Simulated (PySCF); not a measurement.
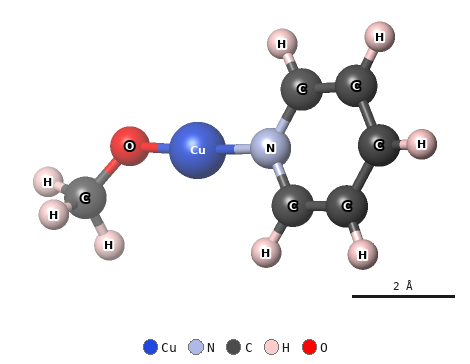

Figure 1. The structure (ball-and-stick view, seen at a tilt). Sticks mark near contacts. Bond lengths as drawn: Cu–N 1.89 Å, Cu–O 1.78 Å, C–C 1.39 Å, C–H 1.09 to 1.12 Å, C–N 1.34 Å and C–O 1.37 Å.

Run report: C₆H₈CuNO, excited-state calculation

The run: excited-state calculation of C₆H₈CuNO (Cu(py)(OMe)), SMILES C[O][Cu]<-[n]1ccccc1. Method and program: TDDFT CAM-B3LYP/def2-SVPD, vertical, gas phase, core orbitals frozen in the response (PySCF 2.14.0).

The geometry comes from this level: PBE0-D3(BJ)/def2-SVP. It belongs to a series of runs on one base structure; here: anion: Cl to OMe.

## The input
```
{"job": {"kind": "uv", "xc": "CAM-B3LYP", "basis": "def2-SVPD", "ip": false, "nstates": 15}, "charge": 0, "multiplicity": 1}
Cu     0.418331     0.154299    -1.426383
N      0.215466    -0.112122     0.431280
C     -1.006325    -0.180518     0.986295
C     -1.197826    -0.387167     2.346031
C     -0.084282    -0.530444     3.170460
C      1.182664    -0.459080     2.595755
C      1.289967    -0.249188     1.227435
H     -1.854051    -0.065112     0.307057
H     -2.211967    -0.435679     2.746360
H     -0.201715    -0.695076     4.243853
H      2.086748    -0.564289     3.197898
H      2.265801    -0.185738     0.740677
O      0.733558     0.380152    -3.164343
C     -0.199978     0.744286    -4.098774
H     -1.050912     0.029004    -4.212066
H      0.259361     0.815425    -5.110548
H     -0.673380     1.740655    -3.920717
```

The first line tells a small driver script what to run in PySCF; the rest is the geometry in Å.

Hardware: 2 CPU threads, shared host.

Launch command:
```bash
OMP_NUM_THREADS=2 python <driver script> task.json out
```

## Log
```
coarse grid: 68600 points
cycle   1  E = -2002.9075052014  dE =  1.399e+00  |g| = 1.945e+00  |ddm| = 2.262e+01
cycle   2  E = -2001.7771928224  dE =  1.130e+00  |g| = 3.032e+00  |ddm| = 2.119e+01
cycle   3  E = -2003.3736255791  dE = -1.596e+00  |g| = 4.582e-01  |ddm| = 1.151e+01
cycle   4  E = -2003.3993662471  dE = -2.574e-02  |g| = 3.185e-01  |ddm| = 2.986e+00
cycle   5  E = -2003.4145366880  dE = -1.517e-02  |g| = 3.428e-02  |ddm| = 2.043e+00
cycle   6  E = -2003.4147783965  dE = -2.417e-04  |g| = 1.131e-02  |ddm| = 1.014e-01
cycle   7  E = -2003.4148155513  dE = -3.715e-05  |g| = 5.080e-03  |ddm| = 3.398e-02
cycle   8  E = -2003.4148225010  dE = -6.950e-06  |g| = 2.149e-03  |ddm| = 2.518e-02
final grid: 145464 points
cycle   9  E = -2003.4147617549  dE =  4.076e-07  |g| = 3.308e-03  |ddm| = 2.405e-02
cycle  10  E = -2003.4147574899  dE =  4.265e-06  |g| = 6.407e-03  |ddm| = 4.223e-02
cycle  11  E = -2003.4147636804  dE = -6.191e-06  |g| = 9.225e-04  |ddm| = 3.624e-02
cycle  12  E = -2003.4147638349  dE = -1.545e-07  |g| = 1.491e-04  |ddm| = 5.295e-03
cycle  13  E = -2003.4147638436  dE = -8.682e-09  |g| = 6.700e-05  |ddm| = 9.518e-04
cycle  14  E = -2003.4147638467  dE = -3.118e-09  |g| = 1.278e-05  |ddm| = 7.387e-04
cycle  15  E = -2003.4147638468  dE = -5.730e-11  |g| = 4.421e-06  |ddm| = 2.596e-05
```

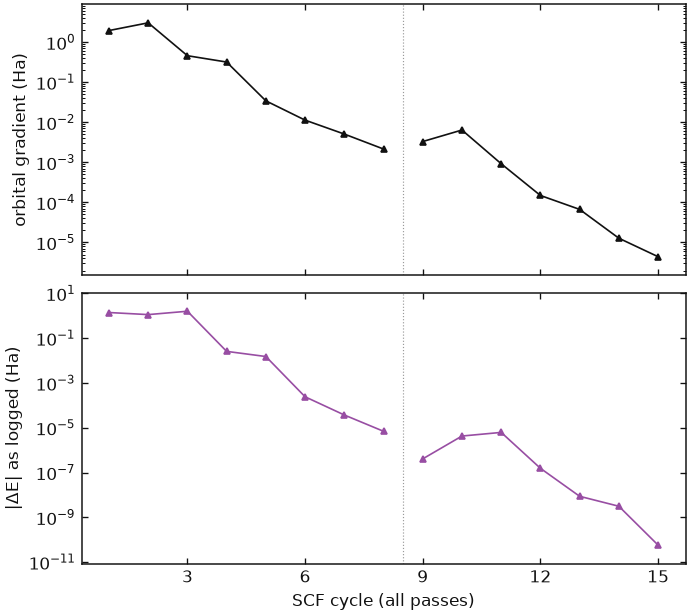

Figure 2. Convergence of the self-consistent field: orbital gradient and size of the energy change against the SCF cycle. The dotted line marks the change from a coarse to the final integration grid. The first 8 cycles use a coarse grid, the final grid takes over at cycle 9, and the field converges after 15 cycles in all.

```
converged SCF energy = -2003.4147638468

Static polarisability (au): isotropic 106.742, principal 69.179 103.314 147.733

Singlet excitations
state   eV       nm        f      main configurations
  1   3.2838    377.6   0.00099   H-1->L 0.85, H-2->L 0.10
  2   3.4353    360.9   0.09185   H->L 0.93
  3   4.1052    302.0   0.00073   H->L+1 0.94
  4   4.1752    297.0   0.00006   H-1->L+1 0.88
  5   4.2588    291.1   0.00276   H-2->L 0.78
  6   4.3484    285.1   0.00305   H->L+2 0.49, H->L+4 0.24
  7   4.6455    266.9   0.00118   H-3->L 0.94
  8   4.6533    266.4   0.00004   H-4->L 0.97
  9   4.7697    259.9   0.01430   H-1->L+2 0.50, H-1->L+4 0.22
 10   4.9574    250.1   0.00418   H->L+3 0.64, H->L+6 0.18
 11   5.1305    241.7   0.00151   H-5->L 0.60, H-6->L 0.21
 12   5.1903    238.9   0.00001   H-2->L+1 0.87
 13   5.2309    237.0   0.01610   H-1->L+3 0.53, H->L+5 0.18, H-1->L+6 0.14
 14   5.2954    234.1   0.00375   H-6->L 0.33, H->L+5 0.26, H-5->L 0.09
 15   5.3243    232.9   0.07812   H->L+5 0.46, H-6->L 0.16, H-1->L+3 0.11

Triplet excitations (Tamm-Dancoff, eV): 3.0868 3.2200 4.0313 4.0845
```

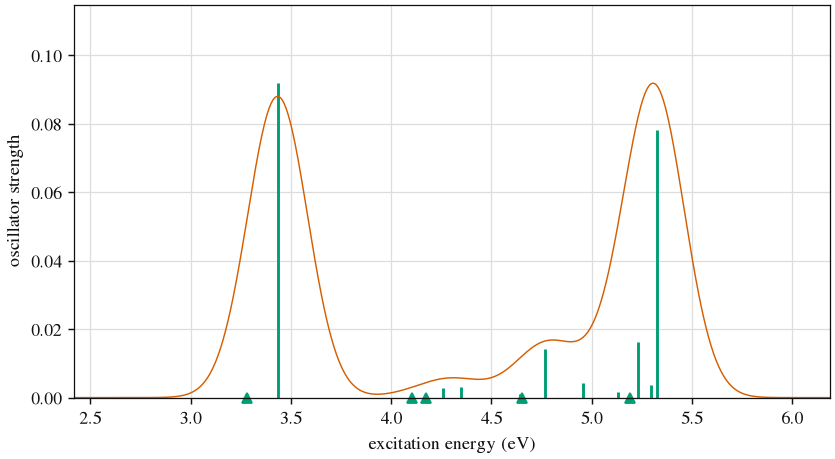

Figure 3. Computed excitations as sticks (degenerate states added up, dark ones marked on the axis), with a Gaussian envelope of 0.35 eV full width at half maximum, scaled to the tallest. Of the 15 states the lowest lies at 3.28 eV (f = 0.001); the strongest line is at 3.44 eV, or 361 nm (f = 0.092).

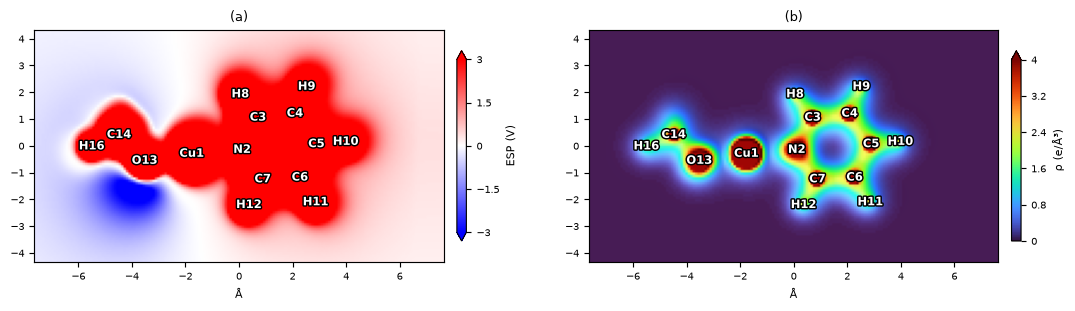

Figure 4. (a) electrostatic potential; (b) total electron density on the plane of atoms C3, C4 and C5. C–N (1.34 Å): ρ is about 2.4 e/Å³ halfway. Cu–O (1.78 Å): ρ is about 0.86 e/Å³ halfway. Cu–N (1.89 Å): ρ is about 0.73 e/Å³ halfway.

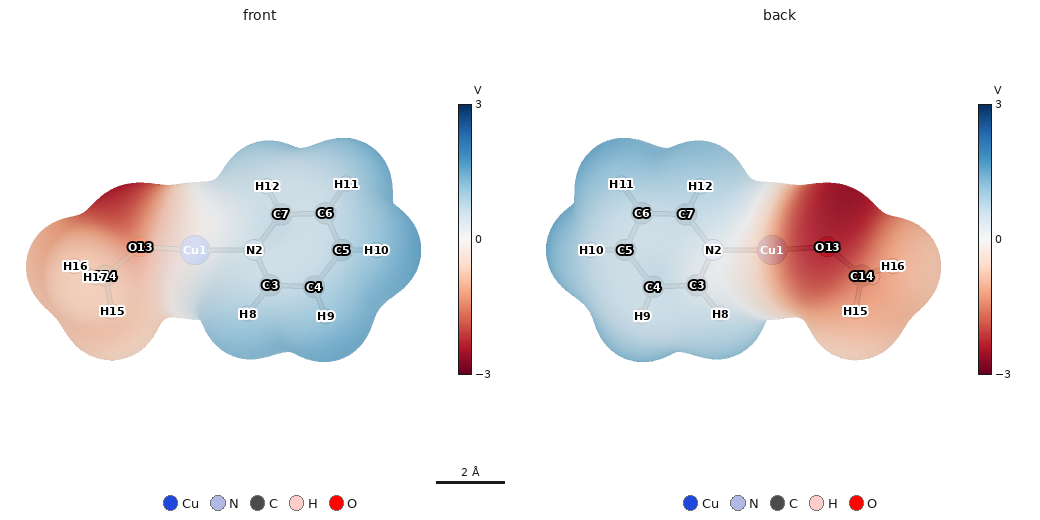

Figure 5. The molecular electrostatic potential painted on the density surface at 0.001 e/bohr³, seen at a tilt and from behind; red is negative and blue positive.

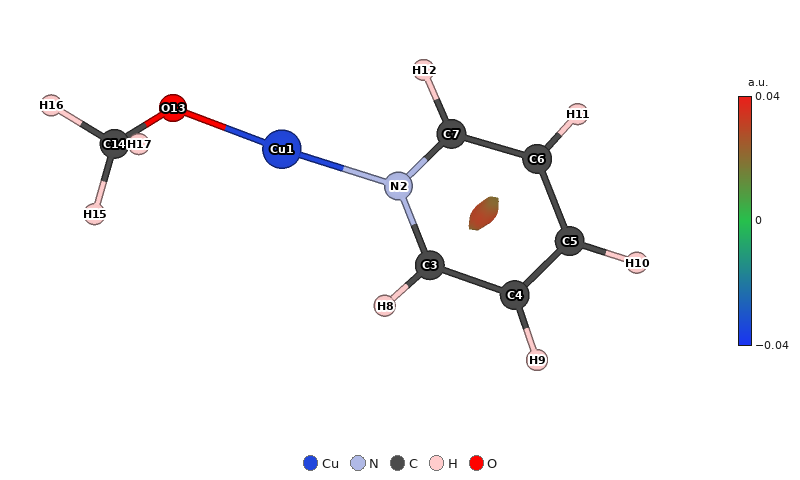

Figure 6. Non-covalent interaction (NCI) plot: the surface where the reduced density gradient is 0.5, for densities under 0.05 a.u., coloured by sign(λ₂)ρ; seen at a tilt.

## Summary

```csv
quantity,value
outcome,converged
total energy,−2003.414764 hartree
HOMO,−6.62 eV
LUMO,−1.09 eV
dipole moment,9.43 D
mean polarisability,106.74 a.u.
lowest singlet excitation,3.28 eV
wall time,61 s (CPU time 2.3 min)
peak memory,1.7 GiB
```

Hardware: 2 threads of Intel Xeon 6975P-C. The machine was shared with other jobs.
